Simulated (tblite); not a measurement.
**Run report: C4H9NSi2, geometry relaxation (part 1 of 3)**

C4H9NSi2, computed with GFN2-xTB geometry optimisation, gas phase (tblite 0.8.0).

It belongs to a series of runs on one base structure; here: H on Si replaced by CH2CN.

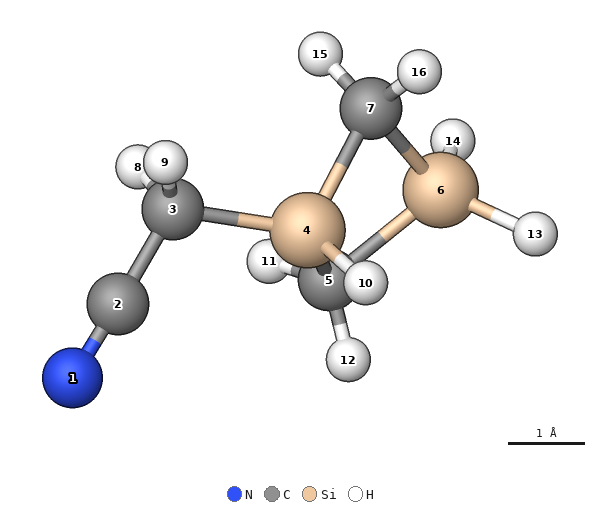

*The input geometry (ball-and-stick view, seen at a tilt; atoms are numbered from 1 in the order of the input).*

Bond lengths as drawn: C–C 1.47 Å, C–H 1.08 to 1.11 Å, C–N 1.16 Å, C–Si 1.85 to 1.91 Å and H–Si 1.48 to 1.49 Å.

**Results in brief**

- outcome: converged
- total energy: −529.2710 eV
- hardware: 1 CPU thread, shared host
- wall time: 1.3 s
- peak memory: 0.18 GiB

**The input**
```
{"job": {"kind": "relax", "xc": "GFN2-xTB", "basis": "xTB"}, "charge": 0, "multiplicity": 1}
N      3.784000     0.767600    -0.924900
C      2.911500     0.122400    -0.506800
C      1.846900    -0.723100     0.040600
Si     0.348300     0.257500     0.497800
C     -0.616200     0.872000    -0.993200
Si    -2.185100     0.407900    -0.024300
C     -1.122500    -0.884800     0.888000
H      1.578000    -1.472300    -0.704500
H      2.216000    -1.270800     0.910900
H      0.562300     1.275900     1.560900
H     -0.475200     0.273200    -1.904300
H     -0.510000     1.933600    -1.219700
H     -2.658900     1.497400     0.880400
H     -3.241600    -0.191200    -0.862100
H     -1.087800    -1.845500     0.386700
H     -1.357300    -1.010800     1.962900
```

The first line tells a small driver script what to run in tblite; the rest is the geometry in Å.

Launch command:
```bash
OMP_NUM_THREADS=1 python <driver script> task.json out
```

**What the program printed**
```
step      E/eV     max force
  0    -528.90871    2.392
  1    -528.95628    5.145
  2    -529.02607    1.917
  3    -529.07073    0.518
  4    -529.09211    0.323
  5    -529.12672    0.567
  6    -529.13746    0.304
  7    -529.14550    0.184
  8    -529.15170    0.282
  9    -529.15858    0.274
 10    -529.16459    0.183
 11    -529.17054    0.188
 12    -529.17652    0.222
 13    -529.18216    0.242
 14    -529.18663    0.149
 15    -529.18981    0.134
 16    -529.19221    0.133
 17    -529.19461    0.149
 18    -529.19715    0.161
 19    -529.19933    0.103
 20    -529.20106    0.089
 21    -529.20279    0.137
 22    -529.20507    0.197
 23    -529.20787    0.194
 24    -529.21033    0.118
 25    -529.21184    0.076
 26    -529.21281    0.091
 27    -529.21391    0.114
 28    -529.21529    0.105
 29    -529.21676    0.076
 30    -529.21812    0.085
 31    -529.21934    0.095
 32    -529.22040    0.088
 33    -529.22127    0.067
 34    -529.22206    0.075
 35    -529.22288    0.088
 36    -529.22378    0.090
 37    -529.22469    0.084
 38    -529.22549    0.082
 39    -529.22624    0.094
 40    -529.22720    0.137
 41    -529.22854    0.150
 42    -529.23023    0.111
 43    -529.23219    0.116
 44    -529.23430    0.124
 45    -529.23645    0.138
 46    -529.23841    0.132
 47    -529.24005    0.086
 48    -529.24157    0.104
 49    -529.24331    0.117
 50    -529.24549    0.186
 51    -529.24702    0.233
 52    -529.25033    0.179
 53    -529.25298    0.086
 54    -529.25501    0.084
 55    -529.25622    0.083
 56    -529.25808    0.101
 57    -529.26005    0.109
 58    -529.26176    0.081
 59    -529.26275    0.076
 60    -529.26373    0.075
 61    -529.26468    0.090
 62    -529.26448    0.098
 63    -529.26588    0.068
 64    -529.26621    0.045
 65    -529.26670    0.066
 66    -529.26709    0.064
 67    -529.26771    0.052
 68    -529.26810    0.044
 69    -529.26824    0.029
 70    -529.26833    0.029
 71    -529.26843    0.028
 72    -529.26861    0.027
 73    -529.26872    0.023
 74    -529.26885    0.026
 75    -529.26893    0.023
 76    -529.26902    0.018
 77    -529.26911    0.025
 78    -529.26924    0.025
 79    -529.26937    0.030
 80    -529.26953    0.033
 81    -529.26973    0.035
 82    -529.26996    0.038
 83    -529.27016    0.032
 84    -529.27026    0.020
 85    -529.27030    0.022
 86    -529.27034    0.018
 87    -529.27038    0.013
 88    -529.27044    0.012
 89    -529.27047    0.018
 90    -529.27053    0.017
 91    -529.27059    0.015
 92    -529.27066    0.013
 93    -529.27070    0.015
 94    -529.27073    0.013
 95    -529.27075    0.011
 96    -529.27079    0.013
 97    -529.27085    0.016
 98    -529.27092    0.023
 99    -529.27098    0.023
100    -529.27102    0.015
101    -529.27104    0.008
```

**Trajectory as extended XYZ (Å, eV, eV/Å), 30 of the 102 frames kept, from step=0 to step=101**
```
16
Properties=species:S:1:pos:R:3:forces:R:3 step=0 energy=-528.90871
N     3.7840    0.7676   -0.9249   -1.8740  -1.2290   0.8360
C     2.9115    0.1224   -0.5068    0.9520   0.2640  -0.2150
C     1.8469   -0.7231    0.0406    1.9230   0.0010  -0.6120
Si    0.3483    0.2575    0.4978   -0.2040   0.4790   0.6980
C    -0.6162    0.8720   -0.9932   -0.1680   0.6550  -0.3400
Si   -2.1851    0.4079   -0.0243   -1.0370  -0.1300  -0.2230
C    -1.1225   -0.8848    0.8880   -0.2630   0.3870   1.0520
H     1.5780   -1.4723   -0.7045    0.0970   0.0540  -0.1220
H     2.2160   -1.2708    0.9109    0.2090   0.1610  -0.0920
H     0.5623    1.2759    1.5609    0.0630  -0.2760  -0.3080
H    -0.4752    0.2732   -1.9043   -0.0380   0.3870   0.3240
H    -0.5100    1.9336   -1.2197    0.0350  -0.2480  -0.2600
H    -2.6589    1.4974    0.8804    0.1820  -0.4470  -0.3910
H    -3.2416   -0.1912   -0.8621    0.0430   0.1930   0.1780
H    -1.0878   -1.8455    0.3867   -0.0550  -0.0260   0.1830
H    -1.3573   -1.0108    1.9629    0.1340  -0.2260  -0.7080
16
Properties=species:S:1:pos:R:3:forces:R:3 step=3 energy=-529.07073
N     3.7610    0.7581   -0.9165   -0.4140  -0.1650   0.1610
C     2.9141    0.1046   -0.4984    0.5090   0.0090  -0.0970
C     1.8897   -0.7275    0.0277   -0.0750  -0.1080   0.0780
Si    0.3480    0.2655    0.5118    0.1690  -0.0990  -0.0890
C    -0.6263    0.8866   -0.9934   -0.1780   0.1780   0.2010
Si   -2.2120    0.4026   -0.0317   -0.1350  -0.1090  -0.1200
C    -1.1300   -0.8713    0.9052   -0.1080   0.1960   0.0750
H     1.5841   -1.4689   -0.7092    0.1450  -0.0040  -0.1400
H     2.2274   -1.2655    0.9081    0.3080  -0.0070   0.0430
H     0.5663    1.2696    1.5536    0.1300  -0.0120  -0.0200
H    -0.4761    0.2872   -1.8940   -0.0190   0.2220   0.1540
H    -0.5082    1.9334   -1.2324    0.0070   0.0830  -0.2330
H    -2.6537    1.4819    0.8664    0.0140  -0.1920  -0.1870
H    -3.2459   -0.1865   -0.8591   -0.2790  -0.0090  -0.0720
H    -1.0900   -1.8391    0.3979   -0.0340   0.2020   0.2240
H    -1.3562   -1.0217    1.9526   -0.0400  -0.1830   0.0220
16
Properties=species:S:1:pos:R:3:forces:R:3 step=7 energy=-529.14550
N     3.7411    0.7674   -0.9131    0.0560  -0.0050   0.0030
C     2.9412    0.0678   -0.4876   -0.0230   0.1480  -0.0440
C     1.9051   -0.7526    0.0342    0.0500  -0.0350   0.0140
Si    0.3615    0.2613    0.5057   -0.0150   0.0180   0.0120
C    -0.6474    0.9198   -0.9692    0.0610   0.0010  -0.0280
Si   -2.2411    0.3814   -0.0561   -0.0040   0.0010  -0.0370
C    -1.1438   -0.8400    0.9224    0.0270  -0.0670  -0.0130
H     1.6134   -1.4734   -0.7303    0.1010  -0.1090   0.0640
H     2.2806   -1.2713    0.9131    0.0310  -0.1390  -0.0160
H     0.5950    1.2636    1.5462    0.1590  -0.0120  -0.0060
H    -0.4817    0.3256   -1.8645   -0.0100  -0.0480  -0.0420
H    -0.5116    1.9510   -1.2680   -0.0960   0.1160   0.0890
H    -2.6586    1.4532    0.8366   -0.1660   0.0540   0.0090
H    -3.2998   -0.1889   -0.8735   -0.1240  -0.0200  -0.0410
H    -1.0957   -1.8086    0.4319    0.0170  -0.0430  -0.0650
H    -1.3659   -1.0473    1.9608   -0.0640   0.1390   0.1020
16
Properties=species:S:1:pos:R:3:forces:R:3 step=10 energy=-529.16459
N     3.7465    0.7726   -0.9130   -0.1100  -0.0850   0.0630
C     2.9423    0.0752   -0.4882    0.1010   0.0870  -0.0260
C     1.9197   -0.7644    0.0383   -0.0590   0.0060   0.0050
Si    0.3639    0.2616    0.5055    0.1160  -0.1280  -0.0100
C    -0.6446    0.9334   -0.9681   -0.1430  -0.0960   0.0610
Si   -2.2524    0.3744   -0.0698   -0.0370   0.0500   0.0560
C    -1.1457   -0.8389    0.9307   -0.0610   0.0590  -0.1490
H     1.6406   -1.4937   -0.7269    0.0740   0.0000   0.0860
H     2.3039   -1.2958    0.9114   -0.0200   0.0300  -0.0900
H     0.6325    1.2591    1.5424    0.1230  -0.0120  -0.0070
H    -0.4852    0.3324   -1.8606    0.0380   0.0330  -0.0630
H    -0.5296    1.9713   -1.2630   -0.0470  -0.0260   0.0970
H    -2.6892    1.4514    0.8267   -0.0970  -0.0910  -0.1120
H    -3.3366   -0.1919   -0.8838    0.1240   0.0680   0.0930
H    -1.0947   -1.8068    0.4331    0.0080   0.0040   0.0710
H    -1.3787   -1.0310    1.9739   -0.0100   0.1000  -0.0750
16
Properties=species:S:1:pos:R:3:forces:R:3 step=14 energy=-529.18663
N     3.7474    0.7776   -0.9084    0.0430   0.0910  -0.0200
C     2.9449    0.0821   -0.4830   -0.0310  -0.1310   0.0430
C     1.9332   -0.7749    0.0403    0.0290  -0.0220  -0.0350
Si    0.3773    0.2451    0.5026   -0.0920   0.0810  -0.0420
C    -0.6613    0.9321   -0.9584    0.1000   0.0010  -0.0150
Si   -2.2693    0.3729   -0.0770    0.0520  -0.0200  -0.0100
C    -1.1568   -0.8259    0.9194    0.0590  -0.0120   0.0700
H     1.6857   -1.5212   -0.7126   -0.0520  -0.0040  -0.1230
H     2.3294   -1.3164    0.8977    0.0130   0.0940   0.1150
H     0.7054    1.2448    1.5307    0.0320  -0.0930  -0.0770
H    -0.4839    0.3531   -1.8655   -0.0240   0.0830   0.0080
H    -0.5623    1.9800   -1.2306    0.0080  -0.0800   0.0750
H    -2.7523    1.4361    0.7958   -0.0860   0.0580   0.0370
H    -3.3549   -0.1834   -0.8784    0.0110  -0.0470  -0.0430
H    -1.0947   -1.8060    0.4503   -0.0580  -0.0190   0.0500
H    -1.3954   -0.9872    1.9659   -0.0030   0.0220  -0.0310
16
Properties=species:S:1:pos:R:3:forces:R:3 step=17 energy=-529.19461
N     3.7438    0.7845   -0.9043   -0.0660  -0.0530   0.0580
C     2.9516    0.0739   -0.4801    0.0690   0.0800  -0.0800
C     1.9387   -0.7834    0.0371   -0.0040  -0.0400  -0.0160
Si    0.3779    0.2431    0.4949    0.1110  -0.0960  -0.0280
C    -0.6606    0.9300   -0.9539   -0.0240   0.0170  -0.0160
Si   -2.2716    0.3713   -0.0791   -0.0330   0.0220   0.0230
C    -1.1556   -0.8207    0.9198   -0.0080  -0.0290   0.0110
H     1.6965   -1.5297   -0.7215   -0.0200   0.0210   0.0020
H     2.3391   -1.3091    0.9053   -0.0660   0.0520   0.0200
H     0.7377    1.2285    1.5173    0.0170   0.0020   0.0060
H    -0.4854    0.3718   -1.8692   -0.0030  -0.0140  -0.0850
H    -0.5720    1.9766   -1.2095    0.0510   0.1340   0.0200
H    -2.7861    1.4341    0.7854   -0.0130  -0.0060  -0.0110
H    -3.3570   -0.1858   -0.8809    0.0260  -0.0600  -0.0550
H    -1.1027   -1.8074    0.4658   -0.0360  -0.0340   0.0110
H    -1.4020   -0.9688    1.9616   -0.0020   0.0040   0.1400
16
Properties=species:S:1:pos:R:3:forces:R:3 step=21 energy=-529.20279
N     3.7419    0.7928   -0.8956    0.0730   0.0480  -0.0320
C     2.9563    0.0689   -0.4859   -0.0600  -0.0200   0.0170
C     1.9467   -0.7947    0.0277   -0.0150   0.0470  -0.0180
Si    0.3889    0.2257    0.4816   -0.1280   0.0480   0.0070
C    -0.6619    0.9339   -0.9554    0.0040   0.0350   0.0070
Si   -2.2764    0.3715   -0.0777    0.0340  -0.0310  -0.0310
C    -1.1576   -0.8203    0.9289   -0.0320   0.0230   0.0400
H     1.7035   -1.5382   -0.7304    0.0350  -0.0700   0.0340
H     2.3337   -1.2927    0.9165   -0.0130  -0.0670  -0.0500
H     0.7737    1.2091    1.5022   -0.0220  -0.0260  -0.0240
H    -0.4900    0.3941   -1.8874   -0.0380   0.0840   0.0350
H    -0.5699    1.9922   -1.1800    0.0380  -0.0360   0.0090
H    -2.8238    1.4311    0.7730    0.0260  -0.0300  -0.0240
H    -3.3477   -0.2018   -0.8944    0.0690  -0.0350  -0.0130
H    -1.1204   -1.8155    0.4872   -0.0340   0.0260   0.0580
H    -1.4046   -0.9472    1.9783    0.0610   0.0030  -0.0150
16
Properties=species:S:1:pos:R:3:forces:R:3 step=24 energy=-529.21033
N     3.7452    0.8020   -0.8882   -0.0140  -0.0350  -0.0150
C     2.9577    0.0697   -0.4948   -0.0200   0.0130   0.0420
C     1.9488   -0.7980    0.0149   -0.0560  -0.0140   0.0010
Si    0.3822    0.2104    0.4694   -0.0210   0.1160   0.0020
C    -0.6684    0.9465   -0.9546    0.0820  -0.0100   0.0420
Si   -2.2777    0.3665   -0.0815    0.0190   0.0110  -0.0300
C    -1.1692   -0.8147    0.9442    0.0770  -0.0010  -0.0060
H     1.7185   -1.5593   -0.7282    0.0240  -0.0340  -0.0350
H     2.3219   -1.2897    0.9130    0.0570  -0.0350  -0.0310
H     0.8027    1.1876    1.4849   -0.0680  -0.0260  -0.0250
H    -0.5023    0.4332   -1.9016   -0.0260   0.0520   0.0330
H    -0.5559    2.0088   -1.1512   -0.0310  -0.0420   0.0240
H    -2.8514    1.4181    0.7529   -0.0070   0.0360   0.0290
H    -3.3206   -0.2277   -0.9124    0.0030  -0.0660  -0.0530
H    -1.1461   -1.8175    0.5224   -0.0180  -0.0120   0.0200
H    -1.3930   -0.9267    1.9996    0.0000   0.0490   0.0000
16
Properties=species:S:1:pos:R:3:forces:R:3 step=28 energy=-529.21529
N     3.7425    0.7999   -0.8851   -0.0100  -0.0060  -0.0020
C     2.9526    0.0702   -0.4922   -0.0240  -0.0390  -0.0200
C     1.9446   -0.8060    0.0071    0.0500  -0.0380   0.0030
Si    0.3831    0.2092    0.4611    0.0330  -0.0990   0.0090
C    -0.6652    0.9543   -0.9474   -0.0690   0.0300  -0.0260
Si   -2.2790    0.3643   -0.0873   -0.0130  -0.0260   0.0230
C    -1.1661   -0.8088    0.9515   -0.0470   0.0140  -0.0060
H     1.7353   -1.5772   -0.7336   -0.0220   0.0390  -0.0350
H     2.3271   -1.2946    0.9032    0.0120  -0.0240   0.0100
H     0.8138    1.1738    1.4737   -0.0330   0.0730   0.0650
H    -0.5126    0.4674   -1.9075    0.0300  -0.0180  -0.0150
H    -0.5564    2.0178   -1.1244   -0.0200   0.0580   0.0200
H    -2.8749    1.4137    0.7411    0.0130  -0.0210  -0.0240
H    -3.3013   -0.2563   -0.9332    0.0600  -0.0070   0.0070
H    -1.1642   -1.8209    0.5508    0.0330   0.0130   0.0170
H    -1.3869   -0.8978    2.0109    0.0080   0.0520  -0.0280
16
Properties=species:S:1:pos:R:3:forces:R:3 step=31 energy=-529.21934
N     3.7362    0.7931   -0.8837    0.0170   0.0470  -0.0170
C     2.9442    0.0656   -0.4924    0.0620  -0.0260  -0.0640
C     1.9441   -0.8189    0.0010    0.0170  -0.0050   0.0160
Si    0.3882    0.1998    0.4566   -0.0750   0.0560   0.0160
C    -0.6686    0.9644   -0.9432    0.0180   0.0110  -0.0060
Si   -2.2801    0.3599   -0.0891    0.0310  -0.0100  -0.0210
C    -1.1663   -0.8025    0.9558   -0.0270  -0.0100   0.0130
H     1.7426   -1.5846   -0.7463   -0.0510   0.0080  -0.0270
H     2.3336   -1.3039    0.8944   -0.0010  -0.0700   0.0430
H     0.8052    1.1744    1.4749   -0.0250  -0.0190  -0.0160
H    -0.5174    0.4942   -1.9132    0.0290   0.0080   0.0210
H    -0.5588    2.0329   -1.0997   -0.0270  -0.0050   0.0190
H    -2.8863    1.4087    0.7306   -0.0180  -0.0250  -0.0240
H    -3.2709   -0.2863   -0.9525    0.0270   0.0130   0.0240
H    -1.1745   -1.8225    0.5778    0.0360   0.0010   0.0120
H    -1.3788   -0.8652    2.0176   -0.0120   0.0270   0.0090
16
Properties=species:S:1:pos:R:3:forces:R:3 step=35 energy=-529.22288
N     3.7322    0.7963   -0.8855   -0.0200  -0.0270  -0.0170
C     2.9491    0.0542   -0.5021    0.0060   0.0030   0.0340
C     1.9486   -0.8312   -0.0029   -0.0070   0.0330  -0.0180
Si    0.3868    0.1967    0.4527    0.0750  -0.0380  -0.0070
C    -0.6689    0.9758   -0.9385    0.0150  -0.0050   0.0130
Si   -2.2775    0.3547   -0.0958    0.0020  -0.0100  -0.0040
C    -1.1699   -0.7968    0.9633    0.0440   0.0110   0.0160
H     1.7419   -1.5899   -0.7592   -0.0450   0.0330   0.0490
H     2.3386   -1.3251    0.8901   -0.0480   0.0050  -0.0730
H     0.8018    1.1682    1.4708    0.0060   0.0120   0.0180
H    -0.5147    0.5250   -1.9160    0.0360   0.0140  -0.0070
H    -0.5692    2.0480   -1.0694    0.0010   0.0090  -0.0080
H    -2.9096    1.3965    0.7117   -0.0220  -0.0150  -0.0170
H    -3.2415   -0.3123   -0.9674   -0.0310  -0.0070  -0.0170
H    -1.1779   -1.8249    0.6095    0.0120   0.0000   0.0290
H    -1.3774   -0.8262    2.0272   -0.0260  -0.0170   0.0100
16
Properties=species:S:1:pos:R:3:forces:R:3 step=38 energy=-529.22549
N     3.7281    0.7956   -0.8924    0.0470  -0.0120  -0.0260
C     2.9555    0.0455   -0.5047   -0.0660   0.0160   0.0280
C     1.9497   -0.8333   -0.0069   -0.0080  -0.0100  -0.0180
Si    0.3942    0.1954    0.4515   -0.0190   0.0050   0.0410
C    -0.6635    0.9824   -0.9329   -0.0150   0.0020  -0.0170
Si   -2.2731    0.3490   -0.1025   -0.0070  -0.0560   0.0110
C    -1.1644   -0.7919    0.9712   -0.0060   0.0090   0.0050
H     1.7285   -1.5861   -0.7618   -0.0380  -0.0050  -0.0460
H     2.3344   -1.3440    0.8762   -0.0130   0.0150   0.0100
H     0.7954    1.1666    1.4716    0.0500   0.0420   0.0500
H    -0.5038    0.5469   -1.9161    0.0330   0.0040  -0.0170
H    -0.5779    2.0575   -1.0517    0.0330   0.0030   0.0030
H    -2.9273    1.3848    0.6961   -0.0110  -0.0180  -0.0210
H    -3.2274   -0.3297   -0.9787   -0.0050   0.0040  -0.0050
H    -1.1740   -1.8263    0.6349    0.0100   0.0170   0.0290
H    -1.3820   -0.8033    2.0349    0.0150  -0.0180  -0.0280
16
Properties=species:S:1:pos:R:3:forces:R:3 step=42 energy=-529.23023
N     3.7281    0.7816   -0.9081   -0.0260  -0.0570   0.0510
C     2.9517    0.0408   -0.5080   -0.0160  -0.0330  -0.0910
C     1.9416   -0.8397   -0.0207   -0.0780   0.0200   0.0280
Si    0.4009    0.2010    0.4625   -0.0340   0.1050   0.0140
C    -0.6564    0.9937   -0.9260    0.0280  -0.0150   0.0260
Si   -2.2667    0.3247   -0.1140    0.0030   0.0710  -0.0640
C    -1.1562   -0.7815    0.9880   -0.0300  -0.0280   0.0050
H     1.6917   -1.5785   -0.7832    0.0400   0.0620  -0.0300
H     2.3194   -1.3713    0.8526    0.0170   0.0190   0.0050
H     0.8009    1.1744    1.4876    0.0520  -0.0250  -0.0150
H    -0.4735    0.5927   -1.9219   -0.0010  -0.0080   0.0610
H    -0.5796    2.0743   -1.0146   -0.0060  -0.0450   0.0190
H    -2.9633    1.3547    0.6584    0.0090  -0.0310  -0.0170
H    -3.1975   -0.3659   -1.0045    0.0000  -0.0290  -0.0150
H    -1.1653   -1.8267    0.6933    0.0360  -0.0320  -0.0450
H    -1.3833   -0.7652    2.0473    0.0050   0.0270   0.0680
16
Properties=species:S:1:pos:R:3:forces:R:3 step=45 energy=-529.23645
N     3.7278    0.7557   -0.9207   -0.0340  -0.0390   0.0370
C     2.9385    0.0271   -0.5236   -0.0210  -0.0710  -0.0260
C     1.9202   -0.8453   -0.0339   -0.0130   0.0540  -0.0070
Si    0.4029    0.2221    0.4815    0.0360  -0.1330   0.0100
C    -0.6455    1.0055   -0.9129   -0.0080   0.0260   0.0350
Si   -2.2598    0.3010   -0.1388    0.0030  -0.0120  -0.0080
C    -1.1525   -0.7703    1.0089   -0.0070   0.0330   0.0190
H     1.6546   -1.5601   -0.8168    0.0140   0.0740   0.0650
H     2.3065   -1.4010    0.8241   -0.0390   0.0630  -0.0780
H     0.8293    1.1814    1.5071    0.0470  -0.0090  -0.0140
H    -0.4333    0.6485   -1.9185   -0.0060  -0.0610   0.0560
H    -0.5857    2.0876   -0.9627   -0.0380   0.0470  -0.0010
H    -3.0139    1.3104    0.6051    0.0230   0.0060   0.0020
H    -3.1643   -0.4132   -1.0379    0.0330  -0.0460  -0.0360
H    -1.1463   -1.8295    0.7601    0.0310   0.0540  -0.0470
H    -1.3860   -0.7108    2.0677   -0.0220   0.0140  -0.0090
```

Hardware used: one thread of Arm Neoverse N1. The machine was shared with other jobs.
